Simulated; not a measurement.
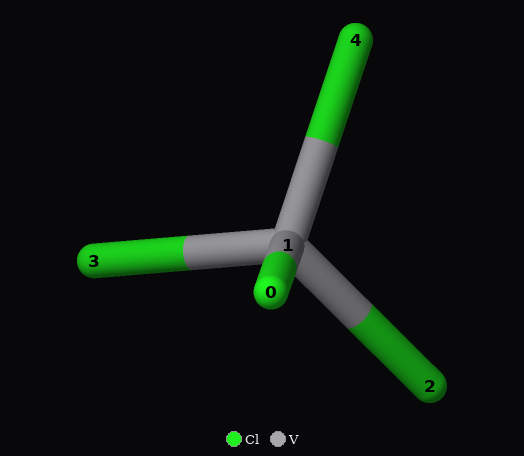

The structure as it stands in the input. Atoms are numbered from 0, in the order of the input.

The calculation was set up as follows.

```yaml
crystal:
  periodic: [false, false, false]
  atoms:
    - {symbol: Cl, position_ang: [-0.935357, -0.074686, 1.905201]}
    - {symbol: V, position_ang: [-0.000008, 0.000023, 0.000017]}
    - {symbol: Cl, position_ang: [1.698366, -1.271060, 0.100482]}
    - {symbol: Cl, position_ang: [-1.337038, -0.640568, -1.520577]}
    - {symbol: Cl, position_ang: [0.574037, 1.986302, -0.485124]}
basis:
  gaussian: {orbitals: "6-31G*"}
magnetization: {spin_polarized: true, initial_magnetization: 1}
hamiltonian: {xc: {name: revPBE}}
md: {timestep: 2 fs, n_steps: 50, ensemble: nve, temperature: 500, initial_velocities: maxwell_boltzmann, seed: 971}
```

It was started with:

```sh
dft run in.yaml --threads 2 --pin off --events-out ev --progress --plain --max-ram 32768MiB --backend cpu
```

What the program printed (its end):

```
mean field -75768.42890170 eV, -2784.4384044517 hartree, gradient 1.0e-7 eV, S^2 0.760675; 11 other end points of the search recorded, 0 dependent functions left out
the calculation of the forces begins
reference -75768.42898491 eV, -2784.4384075097 hartree; 46, 45 occupied and 66, 67 virtual orbitals, 1334 factors
md step    50: t =   100.00 fs  T =   238.3 K  F+E_penalty+E_count = -75768.42890170 eV  E_kin = 0.092418 eV  conserved = -75768.33648381 eV  (305 SCF iters)
Total energy: -75768.42898491 eV, -2784.4384075097 hartree
Atom 0 at    -0.957592    -0.041336     1.876504 Å, force    -0.477851    -0.115380     0.960480 eV/Å
Atom 1 at    -0.034075    -0.102059    -0.009005 Å, force     1.084474     1.557151    -0.209471 eV/Å
Atom 2 at     1.789482    -1.187542     0.119394 Å, force     0.404275    -0.498286     0.039298 eV/Å
Atom 3 at    -1.405734    -0.580133    -1.507426 Å, force    -0.810726    -0.458304    -0.884186 eV/Å
Atom 4 at     0.622807     1.955691    -0.475526 Å, force    -0.200172    -0.485181     0.093879 eV/Å
Dipole moment:    -0.094351    -0.181664    -0.015999 e Å
```

Self-consistency was reached.

Timing: the calculation behind this (5 atoms in its input) took 11 min (wall time) on 2 threads of AMD EPYC 7R13. The host was shared, and the program was a development build.
